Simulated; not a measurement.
**H6N2OSi: density, localisation and related maps**

Input

```
crystal:
  periodic: [false, false, false]
  atoms:
    - symbol: "N"
      position_ang: [-0.418230, -0.398227, 0.697615]
    - symbol: N
      position_ang: [-1.365885, -1.126653, -1.872128]
    - symbol: O
      position_ang: [-2.178793, 1.332932, -0.834775]
    - symbol: Si
      position_ang: [-1.855194, -0.049570, -0.227465]
    - symbol: H
      position_ang: [-0.556075, -0.860257, 1.591096]
    - symbol: H
      position_ang: [0.231631, 0.373687, 0.812990]
    - symbol: H
      position_ang: [-2.873380, -1.018593, 0.289110]
    - symbol: H
      position_ang: [-2.059115, -1.827945, -2.136720]
    - symbol: H
      position_ang: [-1.302113, -0.431779, -2.618832]
    - symbol: H
      position_ang: [-0.459578, -1.579396, -1.746800]
basis:
  gaussian:
    orbitals: def2-TZVPD
magnetization:
  spin_polarized: false
  initial_magnetization: 0
hamiltonian:
  xc: {name: PBE0}
output:
  forces: true
  orbitals: {seedname: orbitals}
```

Launched as:

```sh
dft run input.yaml --threads 1 --pin off --max-ram 2610MiB --events-out events.jsonl --progress --plain --runs-dir runs
```

Geometry: B3LYP/6-31G*.

The calculation used isolated molecule in a Gaussian basis; Kohn-Sham density functional theory, functional PBE0.

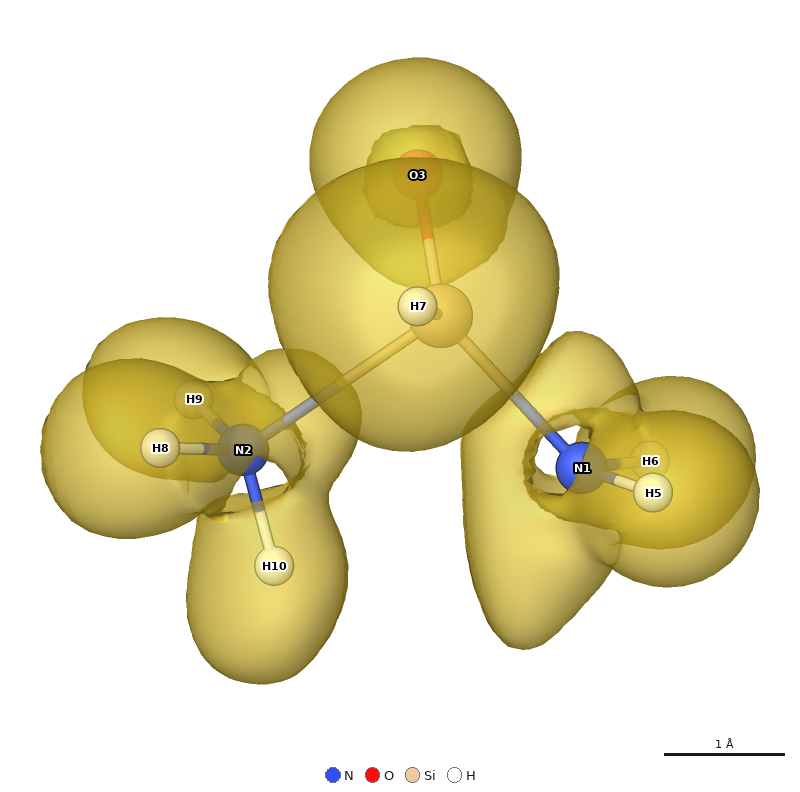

Figure 1. Isosurface of the electron localisation function at 0.75 (yellow), seen at a tilt. Only the valence region is drawn (cores and ρ < 0.01 e/Å³ removed).

> What do the ELF domains correspond to?

The ELF exceeds this value in one region around a hydrogen nucleus, one region wrapped around O (its lone pairs, merged into a ring or cap) and two joined regions spread over several atoms (H, N), in which their bonds and any lone pairs are merged.


Si–O (1.54 Å): the ELF peaks at about 0.80 between the atoms, as expected for a polar covalent bond. Si–N (1.74 Å): the ELF peaks at about 0.90 between the atoms; a polar covalent bond.

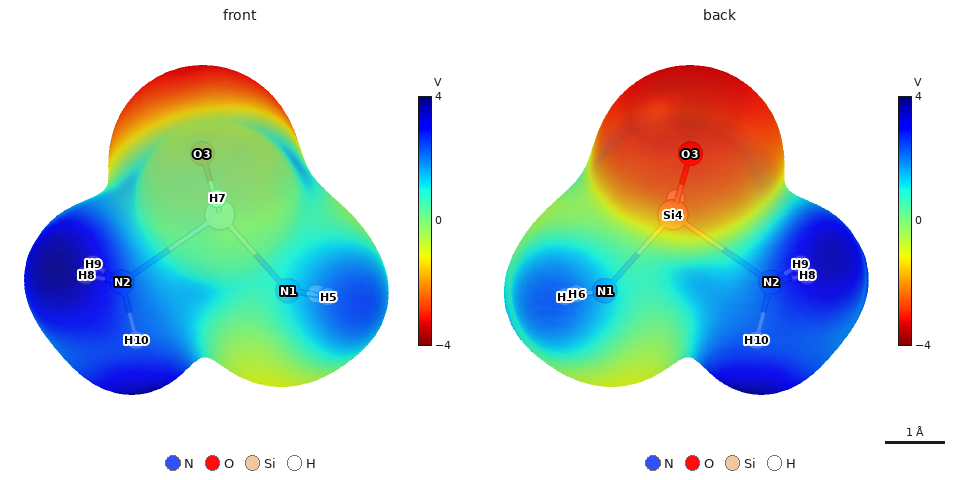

Figure 2. The molecular electrostatic potential painted on the density surface at 0.004 e/bohr³, seen from the front and from behind; red is negative and blue positive.

> Where is the surface potential most negative and most positive?

The most negative region (about −3.4 V) lies over O3, the most positive (about +3.9 V) over H8 and H10. O3 is a likely acceptor of a hydrogen bond.

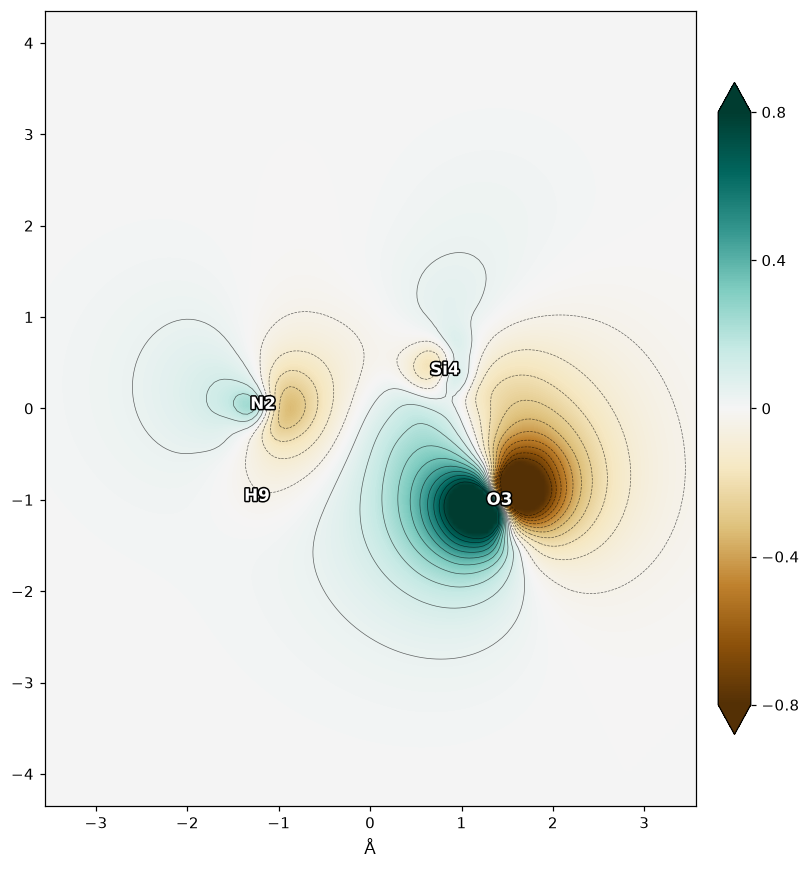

Figure 3. The HOMO−1 on the plane of atoms N2, Si4 and O3 (values in Å⁻³ᐟ²; the overall sign is arbitrary).

> Where does this orbital lie, and at what energy?

Its weight (Hirshfeld) is mainly on O3 (about 75 %) and Si4 (about 15 %); largely a lone pair of O3. Its energy is −6.83 eV.

The run behind this (10 atoms in its input) took 7.2 s (wall time) on one thread of Intel Xeon Platinum 8488C (Sapphire Rapids). The host was shared with other jobs. The program was a development build.
